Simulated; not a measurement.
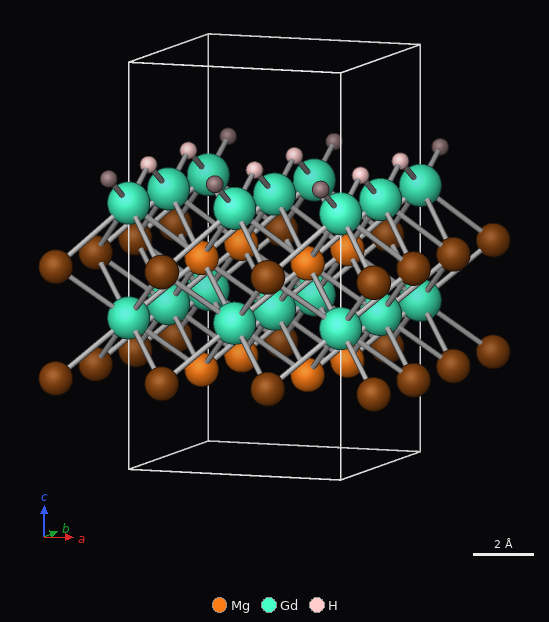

The structure (ball-and-stick view of the 2 × 2 repeat of the cell, with the vacuum cut short, seen slightly off an axis; neighbours outside the cell are drawn fainter).

# Single-point calculation of Gd₂Mg₂H

Gd₂Mg₂H (slab, 5 atoms in the cell), set up with DFT, PBE-sol, plane waves, PAW.

### Input file
```yaml
crystal:
  lattice:
    - [3.8339992413, 0.0, 0.0]
    - [0.0, 3.8339992413, 0.0]
    - [0.0, 0.0, 24.750998862]
  atoms:
    - { symbol: Mg, position: [0.5, 0.5, 0.3434204837] }
    - { symbol: Gd, position: [0.0, 0.0, 0.420871888], spin: 7.9 }
    - { symbol: Mg, position: [0.5, 0.5, 0.4976300099] }
    - { symbol: Gd, position: [0.0, 0.0, 0.5794367885], spin: 7.79 }
    - { symbol: H, position: [0.0, 0.5, 0.6225502306], spin: 1.0 }
basis:
  ecutwfc: 420
kpoints:
  mp_grid: { grid: [8, 8, 1] }
hamiltonian:
  xc: PBE-sol
scf:
  occupations: { method: gaussian, width: 0.1 }
  lower_state_search: "off"
  max_iter: 75
output:
  forces: true
  eigenvalues: true
magnetization:
  spin_polarized: true
efield:
  axis: 3
  dipole_correction: true
  ramp_width: 0.04
```

Run as:
```bash
dft run input.yaml --threads 4 --pin off --max-ram 10240MiB --backend cpu --events-out ev --progress --plain --runs-dir out
```

### Output
```
Error: YAML parse error: error: line 17 column 7: hamiltonian.xc: unknown variant `PBE-sol`, expected one of `lda`, `lda-pw`, `pw92`, `pbe`, `pbesol`, `rpbe`, `revpbe`, `blyp`, `pbe0`, `revpbe0`, `b3lyp`, `b3lyp5`, `hse06`, `wpbeh`, `hiss`, `lc_wpbe`, `cam_b3lyp`, `hf`, `r2scan`, `r2scanh`, `r2scan0`, `r2scan50`
  --> <input>:17:7
   |
15 |   mp_grid: { grid: [8, 8, 1] }
16 | hamiltonian:
17 |   xc: PBE-sol
   |       ^ hamiltonian.xc: unknown variant `PBE-sol`, expected one of `lda`, `lda-pw`, `pw92`, `pbe`, `pbesol`, `rpbe`, `revpbe`, `blyp`, `pbe0`, `revpbe0`, `b3lyp`, `b3lyp5`, `hse06`, `wpbeh`, `hiss`, `lc_wpbe`, `cam_b3lyp`, `hf`, `r2scan`, `r2scanh`, `r2scan0`, `r2scan50`
18 | scf:
19 |   occupations: { method: gaussian, width: 0.1 }
   |
```

### Outcome

| quantity | value |
| --- | --- |
| outcome | refused by the program |
| hardware | 4 threads of Arm Neoverse V2, 24 GiB of memory available, shared host |

### What went wrong

A setting was made wrong on purpose: an unknown functional (`hamiltonian.xc`). The program refused the input: “YAML parse error: error: line 17 column 7: hamiltonian.xc: unknown variant `PBE-sol`, expected one of `lda`, `lda-pw`, `pw92`, `pbe`, `pbesol`, `rpbe`, `revpbe`, `blyp`, `pbe0`, `revpbe0`, `b3lyp`, `b3lyp5`, `hse06`, `wpbeh`, `hiss`, `lc_wpbe`, `cam_b3lyp`, `hf`, `r2scan`, `r2scanh`, `r2scan0`, `r2scan50` …”

Run time: the run behind this (5 atoms in its input) lasted 0.02 s of wall time on 4 threads of Arm Neoverse V2. The machine was shared with other jobs. The program was a development build.
